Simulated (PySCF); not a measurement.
C5H9BOSi (SMILES CBc1cc([SiH3])co1)

```xyz
17

C    -3.1039    0.2221    0.4644
B    -2.2096   -0.3085   -0.7160
C    -0.6841   -0.2707   -0.6342
C     0.1866    0.1748    0.3423
C     1.5093   -0.0411   -0.1053
Si    3.1100    0.3466    0.7831
C     1.3503   -0.6108   -1.3447
O     0.0714   -0.7523   -1.6700
H    -3.5979   -0.6213    0.9474
H    -3.9064    0.8620    0.1023
H    -2.5634    0.7643    1.2344
H    -2.7090   -0.7637   -1.6736
H    -0.0916    0.6115    1.2805
H     2.7989    1.1759    1.9482
H     4.0045    1.0679   -0.1257
H     3.7461   -0.9020    1.2141
H     2.0820   -0.9427   -2.0572
```

Geometry: GFN2-xTB.

Method: PBE0/pcSseg-1, SCF density, gas phase, non-relativistic (PySCF).

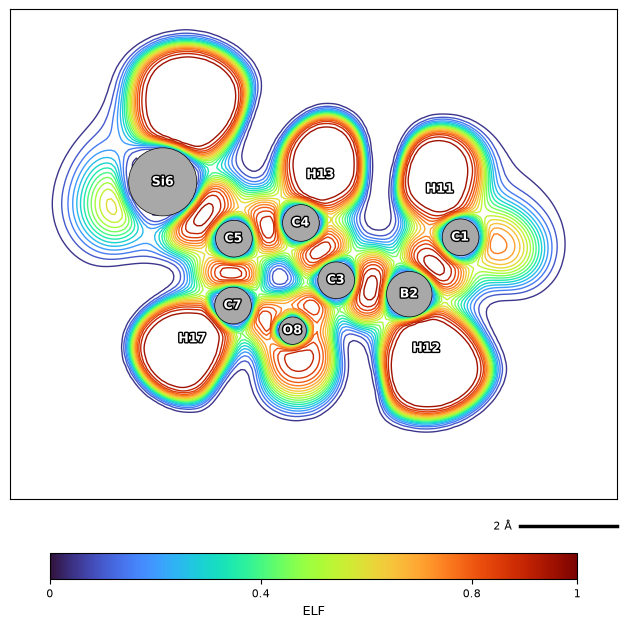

Figure 1. Electron localisation function on the plane of atoms C3, O8 and C7. Grey discs cover the atomic cores.

> What do the fields say about this system?

Atoms in the plane: C, B, Si, O and H.
C–O (1.33 Å): the ELF peaks at about 0.90 between the atoms, as expected for a shared but strongly polarised pair.
C–C (1.37 Å): the ELF peaks at about 0.95 between the atoms; localised, covalent bonding.
C–B (1.53 Å): the ELF peaks at about 1 between the atoms: a covalent bond.
C–Si (1.87 Å): the ELF peaks at about 0.95 between the atoms (a shared electron pair).
C–H (1.07 Å): the ELF climbs to about 1 towards the hydrogen, as it does in any bond to H: a covalent bond by its length.
The ELF also peaks beside O8, away from the bonds: lone-pair regions.

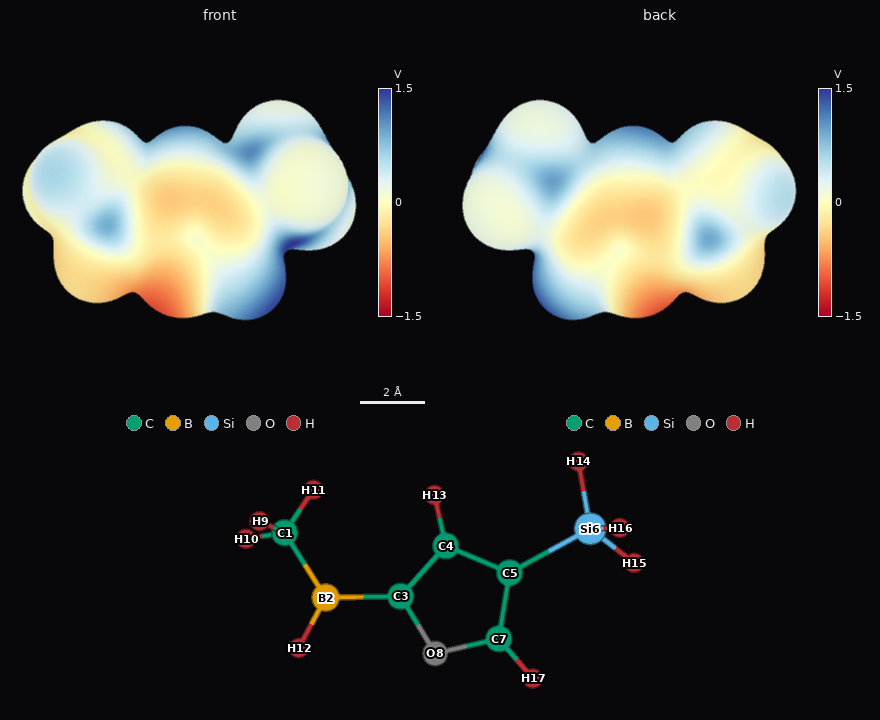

Figure 2. The molecular electrostatic potential painted on the density surface at 0.002 e/bohr³, seen from the front and from behind; the colour scale runs from red (negative) to blue (positive). The bare structure is drawn below in the same view.

> Describe the electrostatic potential map.

The most negative region (about −1.0 V) lies over O8, the most positive (about +1.4 V) over Si6 and H17. O8 is a likely acceptor of a hydrogen bond.

The PBE0/pcSseg-1 NMR shielding run behind this (17 atoms in its input) took 1.9 min (wall time) on one thread of Intel Xeon at 2.5 GHz, with a peak memory of 0.83 GiB. The host was shared with other jobs, which can slow a run.
